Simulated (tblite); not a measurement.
# Geometry relaxation, with input and output: C4H6FN

System: C4H6FN, SMILES F[C@@H]1C=NCC1.
Method: GFN2-xTB geometry optimisation, gas phase (tblite 0.8.0).

It belongs to a series of runs on one base structure; here: H on C replaced by F.

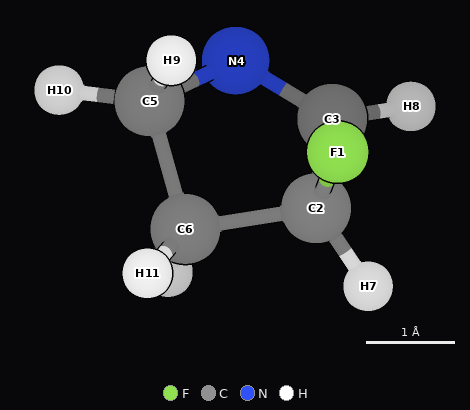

Fig. 1: The starting structure (ball-and-stick view, seen at a tilt; atoms are numbered from 1 in the order of the input).

## Results in brief

| quantity | value |
| --- | --- |
| outcome | converged |
| total energy | −524.0819 eV |
| hardware | 1 CPU thread, shared host |
| peak memory | 0.17 GiB |

## Input file
```
{"job": {"kind": "relax", "xc": "GFN2-xTB", "basis": "xTB"}, "charge": 0, "multiplicity": 1}
F      0.506300    -0.815700     1.598300
C      0.513700    -0.893900     0.224000
C      1.362900     0.243500    -0.256300
N      0.627100     1.312700    -0.323800
C     -0.723900     1.023100     0.119400
C     -0.837000    -0.436000    -0.310300
H      0.833700    -1.853600    -0.174800
H      2.407900     0.172400    -0.516800
H     -0.697000     1.026200     1.209900
H     -1.490100     1.659900    -0.330300
H     -1.679600    -0.960600     0.145500
H     -0.822800    -0.478600    -1.410900
```

The first line tells a small driver script what to run in tblite; the rest is the geometry in Å.

Command:
```bash
OMP_NUM_THREADS=1 python <driver script> task.json out
```

## Log
```
step      E/eV     max force
  0    -523.45573    2.896
  1    -523.55789    2.394
  2    -523.63892    0.760
  3    -523.70562    0.594
  4    -523.73585    0.719
  5    -523.76021    0.470
  6    -523.78007    0.387
  7    -523.79998    0.428
  8    -523.81314    0.432
  9    -523.82474    0.370
 10    -523.84015    0.380
 11    -523.86083    0.550
 12    -523.88465    0.530
 13    -523.90928    0.455
 14    -523.93432    0.386
 15    -523.96294    0.366
 16    -523.99317    0.396
 17    -524.01122    0.270
 18    -524.01755    0.338
 19    -524.02628    0.223
 20    -524.03302    0.207
 21    -524.04429    0.177
 22    -524.04708    0.172
 23    -524.05395    0.192
 24    -524.05853    0.222
 25    -524.06313    0.222
 26    -524.06621    0.160
 27    -524.06860    0.138
 28    -524.07100    0.123
 29    -524.07268    0.125
 30    -524.07408    0.099
 31    -524.07509    0.089
 32    -524.07590    0.075
 33    -524.07657    0.064
 34    -524.07714    0.074
 35    -524.07765    0.074
 36    -524.07817    0.090
 37    -524.07880    0.088
 38    -524.07946    0.075
 39    -524.07988    0.058
 40    -524.08022    0.048
 41    -524.08057    0.055
 42    -524.08091    0.063
 43    -524.08132    0.056
 44    -524.08156    0.037
 45    -524.08168    0.028
 46    -524.08176    0.024
 47    -524.08183    0.018
 48    -524.08186    0.014
 49    -524.08188    0.011
 50    -524.08190    0.013
 51    -524.08192    0.009
```

## Trajectory as extended XYZ (Å, eV, eV/Å), 18 of the 52 frames kept, from step=0 to step=51
```
12
Properties=species:S:1:pos:R:3:forces:R:3 step=0 energy=-523.45573
F     0.5063   -0.8157    1.5983    0.1200  -0.8260   0.2430
C     0.5137   -0.8939    0.2240    0.0830  -0.4100  -0.8630
C     1.3629    0.2435   -0.2563   -1.8220   2.2320  -0.2950
N     0.6271    1.3127   -0.3238    2.0600  -0.4610   0.0340
C    -0.7239    1.0231    0.1194    0.3330  -0.4740  -0.6160
C    -0.8370   -0.4360   -0.3103   -0.4190  -0.3300   0.3270
H     0.8337   -1.8536   -0.1748    0.0720  -0.4510   0.6240
H     2.4079    0.1724   -0.5168   -0.2610   0.3020   0.1210
H    -0.6970    1.0262    1.2099   -0.4340   0.5470   0.0140
H    -1.4901    1.6599   -0.3303    0.4290   0.1720   0.2420
H    -1.6796   -0.9606    0.1455    0.0820  -0.0420  -0.2590
H    -0.8228   -0.4786   -1.4109   -0.2450  -0.2590   0.4280
12
Properties=species:S:1:pos:R:3:forces:R:3 step=3 energy=-523.70562
F     0.5169   -0.8708    1.5939    0.1370  -0.4560  -0.3550
C     0.5121   -0.9059    0.1921    0.2110  -0.1030   0.0700
C     1.3367    0.2826   -0.2727   -0.3480   0.2950   0.0240
N     0.6673    1.3560   -0.3184   -0.1330  -0.4970   0.2410
C    -0.6997    1.0144    0.0978    0.0210   0.3790   0.1160
C    -0.8430   -0.4500   -0.3011    0.0530   0.1030   0.0980
H     0.8433   -1.8877   -0.1400    0.0980  -0.1270   0.1820
H     2.3777    0.1956   -0.5054    0.1980   0.2180  -0.0030
H    -0.7226    1.0622    1.1973   -0.1400   0.3140  -0.2110
H    -1.4597    1.6705   -0.3189    0.2060   0.1680  -0.1050
H    -1.6857   -0.9688    0.1368   -0.0720  -0.0380   0.0450
H    -0.8420   -0.4988   -1.3875   -0.2300  -0.2550  -0.1010
12
Properties=species:S:1:pos:R:3:forces:R:3 step=6 energy=-523.78007
F     0.5391   -0.9467    1.5651    0.0940  -0.0590   0.1870
C     0.5244   -0.9212    0.1780   -0.0600  -0.0500  -0.0660
C     1.3268    0.2945   -0.2758    0.2280  -0.2450   0.1560
N     0.6608    1.3612   -0.2945    0.0570  -0.0970   0.0360
C    -0.6934    1.0342    0.0951   -0.2710  -0.1740  -0.0360
C    -0.8430   -0.4485   -0.2912   -0.0940  -0.0440  -0.0370
H     0.8601   -1.9181   -0.1115    0.0310   0.0870  -0.3140
H     2.3747    0.2350   -0.4981    0.1330   0.1560  -0.0080
H    -0.7514    1.1168    1.1792   -0.0750   0.1450   0.2060
H    -1.4270    1.7009   -0.3323   -0.0600   0.2030  -0.3240
H    -1.6928   -0.9736    0.1401    0.1110   0.1070   0.1610
H    -0.8771   -0.5351   -1.3802   -0.0950  -0.0290   0.0390
12
Properties=species:S:1:pos:R:3:forces:R:3 step=9 energy=-523.82474
F     0.5649   -1.0030    1.5616   -0.0150   0.0110  -0.0090
C     0.5283   -0.9374    0.1699   -0.0170  -0.0010   0.0580
C     1.3394    0.2806   -0.2564   -0.0280   0.0510   0.0480
N     0.6592    1.3396   -0.2703    0.0550   0.1860   0.0130
C    -0.7165    1.0371    0.0925    0.2100   0.0340  -0.0650
C    -0.8504   -0.4508   -0.2860    0.0290  -0.0500   0.1170
H     0.8735   -1.9248   -0.1403   -0.0750   0.0700  -0.3560
H     2.3929    0.2784   -0.4927   -0.1120  -0.0480   0.1310
H    -0.7820    1.1689    1.1831   -0.1490  -0.0340  -0.1910
H    -1.4082    1.7388   -0.3831    0.1500  -0.2420  -0.0800
H    -1.6870   -0.9660    0.1688   -0.0270  -0.0390   0.2240
H    -0.9129   -0.5619   -1.3732   -0.0200   0.0630   0.1120
12
Properties=species:S:1:pos:R:3:forces:R:3 step=12 energy=-523.88465
F     0.5971   -1.0760    1.5586   -0.0150  -0.1990  -0.4270
C     0.5304   -0.9577    0.1658    0.1990   0.1560  -0.0820
C     1.3508    0.2751   -0.2167   -0.3190   0.4150  -0.0850
N     0.6757    1.3414   -0.2346   -0.0710  -0.2750   0.1070
C    -0.7115    1.0415    0.0737    0.0740   0.2050   0.0960
C    -0.8577   -0.4634   -0.2532    0.0900   0.2230   0.1580
H     0.8722   -1.9098   -0.2651   -0.1340   0.1880   0.1710
H     2.3983    0.3231   -0.4546    0.0790  -0.2940   0.1830
H    -0.8560    1.2310    1.1519   -0.0170  -0.0710  -0.2970
H    -1.3546    1.7365   -0.4781    0.0490  -0.3190  -0.0080
H    -1.6777   -0.9587    0.2610    0.0860   0.0400   0.0630
H    -0.9658   -0.5835   -1.3347   -0.0220  -0.0690   0.1210
12
Properties=species:S:1:pos:R:3:forces:R:3 step=15 energy=-523.96294
F     0.6547   -1.2426    1.4883    0.1450  -0.1200  -0.1670
C     0.5519   -0.9646    0.1314   -0.1660   0.1160  -0.1300
C     1.3527    0.2985   -0.1719    0.2900  -0.2170   0.0280
N     0.6844    1.3558   -0.1624   -0.0470   0.2430   0.0350
C    -0.7011    1.0654    0.0510   -0.3450  -0.1110  -0.0540
C    -0.8591   -0.4566   -0.1850   -0.0550  -0.0070  -0.1650
H     0.8560   -1.8681   -0.4156   -0.0100   0.1590   0.1830
H     2.4092    0.3531   -0.3613    0.1350  -0.2750   0.1400
H    -0.9801    1.3353    1.0680    0.0430   0.0980   0.1480
H    -1.2646    1.6961   -0.6314   -0.2530  -0.0590  -0.0950
H    -1.6434   -0.9373    0.4087    0.2910   0.1920  -0.0220
H    -1.0592   -0.6358   -1.2457   -0.0300  -0.0200   0.0990
12
Properties=species:S:1:pos:R:3:forces:R:3 step=18 energy=-524.01755
F     0.7436   -1.4570    1.3641    0.0940   0.1290  -0.1390
C     0.5626   -0.9550    0.0791   -0.0180  -0.1710   0.0260
C     1.3687    0.3232   -0.1062   -0.0280  -0.1010   0.2150
N     0.6911    1.3800   -0.0669   -0.0380  -0.0060  -0.0900
C    -0.7209    1.0901    0.0160    0.0230   0.0620  -0.0810
C    -0.8632   -0.4420   -0.1141   -0.0660  -0.0910  -0.0990
H     0.8285   -1.7823   -0.5905    0.0800   0.1200   0.0140
H     2.4429    0.3399   -0.2185   -0.1160  -0.0360   0.1270
H    -1.1273    1.4688    0.9639    0.1550   0.0380  -0.2640
H    -1.1855    1.6178   -0.8284   -0.0850  -0.0320   0.3260
H    -1.5597   -0.8842    0.5985    0.1300   0.1010  -0.0040
H    -1.1796   -0.7000   -1.1229   -0.1300  -0.0130  -0.0300
12
Properties=species:S:1:pos:R:3:forces:R:3 step=21 energy=-524.04429
F     0.7847   -1.5015    1.3211   -0.1070  -0.0130  -0.0700
C     0.5608   -0.9594    0.0627    0.0740   0.0330   0.0280
C     1.3667    0.3205   -0.0600   -0.0660   0.0460  -0.1580
N     0.6937    1.3817   -0.0561   -0.0430  -0.0770  -0.0490
C    -0.7185    1.0927   -0.0062   -0.0250   0.0020  -0.0330
C    -0.8679   -0.4445   -0.1102    0.0150  -0.0040   0.0600
H     0.8357   -1.7435   -0.6475    0.0890  -0.0030  -0.0360
H     2.4399    0.3186   -0.1502    0.0010   0.0420   0.1630
H    -1.1446    1.5136    0.9116    0.1420  -0.0720  -0.0660
H    -1.1958    1.5957   -0.8499    0.0200   0.0720   0.0340
H    -1.5175   -0.8537    0.6588   -0.0550  -0.0040  -0.0290
H    -1.2358   -0.7209   -1.1002   -0.0450  -0.0210   0.1560
12
Properties=species:S:1:pos:R:3:forces:R:3 step=24 energy=-524.05853
F     0.8050   -1.5606    1.2719   -0.0750   0.0230  -0.0470
C     0.5697   -0.9613    0.0440   -0.1410  -0.0450  -0.0880
C     1.3614    0.3252   -0.0464    0.1750  -0.1300   0.0400
N     0.6895    1.3829   -0.0500   -0.0180   0.1160  -0.1150
C    -0.7181    1.0957   -0.0301   -0.0590  -0.0690  -0.0720
C    -0.8692   -0.4463   -0.0904   -0.0360  -0.0190   0.0150
H     0.8538   -1.7134   -0.7041   -0.0150   0.0980   0.0320
H     2.4374    0.3171   -0.0642    0.0390   0.0930   0.0540
H    -1.1518    1.5501    0.8595    0.0260  -0.0580   0.1830
H    -1.1885    1.5898   -0.8812    0.0500   0.0020  -0.1050
H    -1.4932   -0.8313    0.7135    0.0230   0.0080  -0.0010
H    -1.2949   -0.7484   -1.0485    0.0320  -0.0190   0.1030
12
Properties=species:S:1:pos:R:3:forces:R:3 step=27 energy=-524.06860
F     0.8177   -1.6205    1.2103   -0.0360  -0.0330  -0.0350
C     0.5675   -0.9604    0.0192    0.0140   0.0470   0.0290
C     1.3666    0.3275   -0.0231   -0.0820   0.0260   0.1080
N     0.6890    1.3852   -0.0484    0.0600  -0.0570  -0.0530
C    -0.7228    1.0960   -0.0577    0.0750   0.0360   0.0210
C    -0.8738   -0.4461   -0.0623   -0.0180   0.0220  -0.0440
H     0.8580   -1.6611   -0.7746   -0.0800   0.0340   0.0400
H     2.4434    0.3176    0.0292   -0.0490   0.1010  -0.0440
H    -1.1667    1.5764    0.8189    0.0360  -0.0660   0.0020
H    -1.1688    1.5657   -0.9390    0.0600  -0.0530   0.0200
H    -1.4594   -0.8052    0.7820    0.0660   0.0200   0.0210
H    -1.3496   -0.7757   -0.9805   -0.0450  -0.0760  -0.0650
12
Properties=species:S:1:pos:R:3:forces:R:3 step=30 energy=-524.07408
F     0.8190   -1.6565    1.1776   -0.0480  -0.0400  -0.0130
C     0.5652   -0.9563    0.0112    0.0210  -0.0350   0.0740
C     1.3655    0.3284    0.0012    0.0170   0.0240  -0.0270
N     0.6932    1.3862   -0.0526   -0.0620   0.0190   0.0750
C    -0.7179    1.0982   -0.0704   -0.0320  -0.0260  -0.0220
C    -0.8781   -0.4443   -0.0547    0.0220  -0.0190  -0.0180
H     0.8495   -1.6318   -0.8045   -0.0310   0.0130  -0.0050
H     2.4407    0.3324    0.0679   -0.0080   0.0180  -0.0380
H    -1.1703    1.5820    0.8014    0.0430  -0.0210  -0.0820
H    -1.1508    1.5487   -0.9667    0.0100   0.0080   0.0400
H    -1.4338   -0.7893    0.8175    0.0440   0.0450  -0.0400
H    -1.3810   -0.7985   -0.9539    0.0240   0.0150   0.0560
12
Properties=species:S:1:pos:R:3:forces:R:3 step=33 energy=-524.07657
F     0.8177   -1.6929    1.1523   -0.0180   0.0290  -0.0200
C     0.5673   -0.9561    0.0092   -0.0010  -0.0170  -0.0510
C     1.3658    0.3333    0.0141   -0.0070  -0.0480   0.0420
N     0.6901    1.3891   -0.0420    0.0100  -0.0310   0.0100
C    -0.7184    1.0967   -0.0815    0.0060  -0.0140  -0.0010
C    -0.8766   -0.4440   -0.0474    0.0180  -0.0120   0.0310
H     0.8409   -1.6112   -0.8277    0.0150   0.0250   0.0100
H     2.4400    0.3427    0.0916   -0.0050   0.0040  -0.0330
H    -1.1759    1.5903    0.7785   -0.0460   0.0140  -0.0290
H    -1.1364    1.5382   -0.9880   -0.0100   0.0120   0.0110
H    -1.4122   -0.7733    0.8415   -0.0030   0.0210   0.0050
H    -1.4012   -0.8134   -0.9268    0.0400   0.0180   0.0250
12
Properties=species:S:1:pos:R:3:forces:R:3 step=36 energy=-524.07817
F     0.8222   -1.7301    1.1187    0.0010   0.0400  -0.0810
C     0.5691   -0.9574   -0.0009   -0.0050   0.0040   0.0330
C     1.3663    0.3325    0.0359   -0.0370   0.0000  -0.0180
N     0.6893    1.3882   -0.0246    0.0180  -0.0440  -0.0230
C    -0.7191    1.0951   -0.0936    0.0180   0.0500   0.0400
C    -0.8738   -0.4443   -0.0320   -0.0410   0.0250   0.0050
H     0.8345   -1.5819   -0.8633    0.0370   0.0020   0.0310
H     2.4406    0.3451    0.1192   -0.0330  -0.0050  -0.0040
H    -1.1979    1.6079    0.7449   -0.0280  -0.0190  -0.0410
H    -1.1224    1.5218   -1.0166    0.0620  -0.0340   0.0490
H    -1.3870   -0.7523    0.8778    0.0010  -0.0090  -0.0080
H    -1.4205   -0.8253   -0.8915    0.0070  -0.0100   0.0180
12
Properties=species:S:1:pos:R:3:forces:R:3 step=39 energy=-524.07988
F     0.8270   -1.7665    1.0760    0.0260   0.0130   0.0070
C     0.5681   -0.9556   -0.0111   -0.0070  -0.0170   0.0150
C     1.3643    0.3315    0.0531    0.0100   0.0040  -0.0220
N     0.6906    1.3883   -0.0111   -0.0400   0.0290   0.0190
C    -0.7168    1.0974   -0.1014   -0.0290  -0.0240   0.0000
C    -0.8747   -0.4404   -0.0146   -0.0110  -0.0220  -0.0080
H     0.8331   -1.5528   -0.8939   -0.0020   0.0270   0.0120
H     2.4371    0.3460    0.1486   -0.0070  -0.0200  -0.0050
H    -1.2253    1.6241    0.7092    0.0200   0.0050  -0.0040
H    -1.0989    1.5006   -1.0426    0.0580  -0.0070   0.0030
H    -1.3631   -0.7336    0.9146    0.0140  -0.0020  -0.0280
H    -1.4403   -0.8398   -0.8526   -0.0320   0.0160   0.0110
12
Properties=species:S:1:pos:R:3:forces:R:3 step=42 energy=-524.08091
F     0.8369   -1.8087    1.0285    0.0210   0.0540   0.0070
C     0.5671   -0.9539   -0.0207    0.0230  -0.0010  -0.0590
C     1.3620    0.3340    0.0713   -0.0380  -0.0080   0.0340
N     0.6867    1.3910    0.0093    0.0100  -0.0420   0.0210
C    -0.7184    1.0957   -0.1114    0.0120  -0.0090  -0.0170
C    -0.8756   -0.4394    0.0038    0.0030  -0.0210   0.0200
H     0.8279   -1.5140   -0.9304   -0.0250   0.0310   0.0290
H     2.4333    0.3434    0.1829   -0.0120   0.0030  -0.0110
H    -1.2530    1.6434    0.6674    0.0190  -0.0080  -0.0040
H    -1.0644    1.4740   -1.0761    0.0180   0.0020  -0.0110
H    -1.3318   -0.7117    0.9553   -0.0030  -0.0150  -0.0160
H    -1.4696   -0.8544   -0.8059   -0.0280   0.0140   0.0070
12
Properties=species:S:1:pos:R:3:forces:R:3 step=45 energy=-524.08168
F     0.8440   -1.8097    1.0204    0.0080   0.0100  -0.0100
C     0.5667   -0.9530   -0.0250   -0.0120   0.0050   0.0060
C     1.3596    0.3329    0.0773    0.0110  -0.0020  -0.0030
N     0.6852    1.3896    0.0171    0.0050   0.0090   0.0240
C    -0.7184    1.0934   -0.1135    0.0060   0.0100  -0.0050
C    -0.8766   -0.4413    0.0083   -0.0020   0.0160  -0.0060
H     0.8254   -1.5018   -0.9395   -0.0080  -0.0260  -0.0050
H     2.4305    0.3401    0.1883    0.0060   0.0090   0.0040
H    -1.2587    1.6468    0.6573    0.0050  -0.0110  -0.0140
H    -1.0509    1.4662   -1.0851   -0.0060   0.0010  -0.0020
H    -1.3253   -0.7096    0.9639   -0.0050  -0.0160  -0.0020
H    -1.4804   -0.8544   -0.7955   -0.0070  -0.0050   0.0120
12
Properties=species:S:1:pos:R:3:forces:R:3 step=48 energy=-524.08186
F     0.8469   -1.8095    1.0178   -0.0040   0.0080  -0.0040
C     0.5662   -0.9525   -0.0265    0.0030  -0.0040  -0.0030
C     1.3597    0.3331    0.0780    0.0070   0.0020  -0.0020
N     0.6855    1.3902    0.0225   -0.0050   0.0010  -0.0030
C    -0.7176    1.0942   -0.1141   -0.0050  -0.0040   0.0040
C    -0.8771   -0.4405    0.0094   -0.0010  -0.0060  -0.0030
H     0.8235   -1.5026   -0.9412   -0.0110  -0.0080   0.0000
H     2.4305    0.3407    0.1890    0.0070   0.0030   0.0080
H    -1.2612    1.6476    0.6535   -0.0050   0.0010  -0.0030
H    -1.0470    1.4649   -1.0880    0.0040  -0.0010   0.0090
H    -1.3249   -0.7113    0.9653    0.0090   0.0070  -0.0050
H    -1.4834   -0.8549   -0.7918    0.0020   0.0010   0.0010
12
Properties=species:S:1:pos:R:3:forces:R:3 step=51 energy=-524.08192
F     0.8478   -1.8129    1.0120    0.0010   0.0010   0.0050
C     0.5663   -0.9522   -0.0286    0.0040   0.0020  -0.0060
C     1.3601    0.3336    0.0800   -0.0060  -0.0030  -0.0040
N     0.6850    1.3904    0.0256    0.0040  -0.0070  -0.0010
C    -0.7177    1.0936   -0.1152    0.0030   0.0000   0.0010
C    -0.8769   -0.4405    0.0112    0.0040   0.0010   0.0010
H     0.8206   -1.5000   -0.9456   -0.0030   0.0000  -0.0010
H     2.4310    0.3414    0.1941   -0.0080   0.0020   0.0040
H    -1.2649    1.6493    0.6480   -0.0040   0.0010   0.0040
H    -1.0429    1.4618   -1.0912    0.0010   0.0010  -0.0020
H    -1.3203   -0.7086    0.9696    0.0040   0.0020   0.0040
H    -1.4870   -0.8567   -0.7860    0.0000   0.0000  -0.0050
```

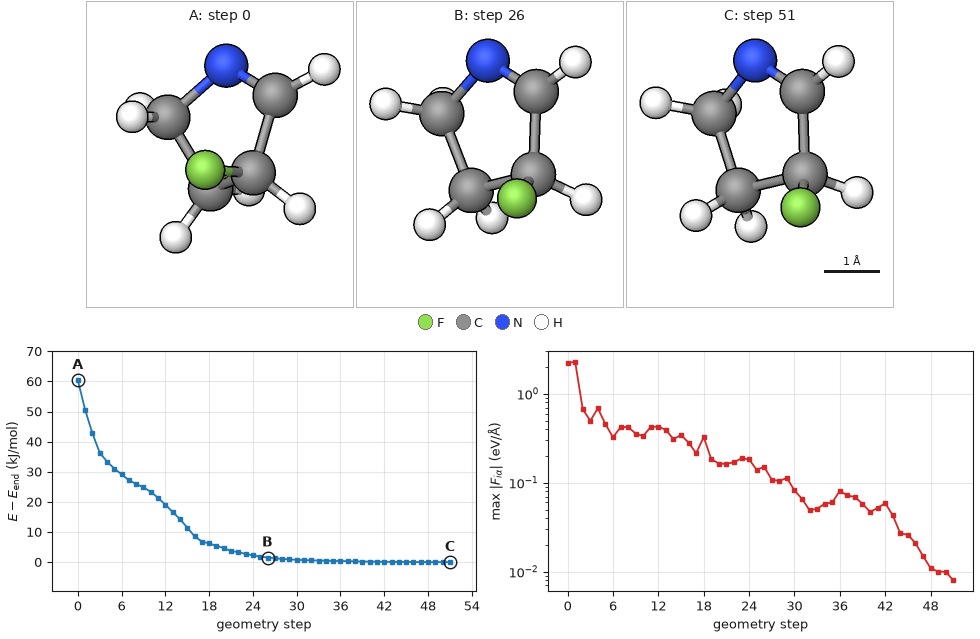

Fig. 2: Frames of the relaxation (ball-and-stick view, seen at a tilt) above the curves, on which the letters mark them (steps are counted from 0).

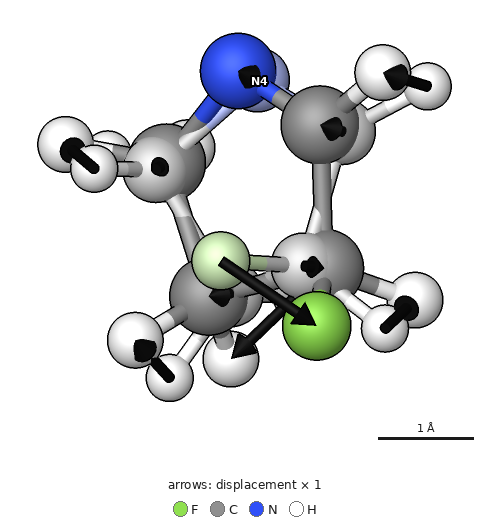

Fig. 3: Start (faint) and end (solid) with the displacements as black arrows, at true length (ball-and-stick view, seen at a tilt). The two geometries are laid on each other by the best rigid fit. After 51 geometry steps the energy has fallen by 60.4 kJ/mol. Largest force component: 2.2 eV/Å at the start, 0.008 eV/Å at the end. F1 moves most after the best rigid fit: 1.22 Å. Largest moves by element: F 1.22 Å, H 1.00 Å, N 0.37 Å, C 0.34 Å. Among the contacts that change: C3–N4 1.300 → 1.255 Å, C5–C6 1.525 → 1.548 Å, C2–C3 1.499 → 1.515 Å, C6–H12 1.102 → 1.087 Å. Among the angles that change: F1–C2–H7 114.7° → 105.8°, H9–C5–H10 115.3° → 107.7°, N4–C5–C6 100.0° → 107.2°. (Atoms are counted from 1 in the order of the input.)
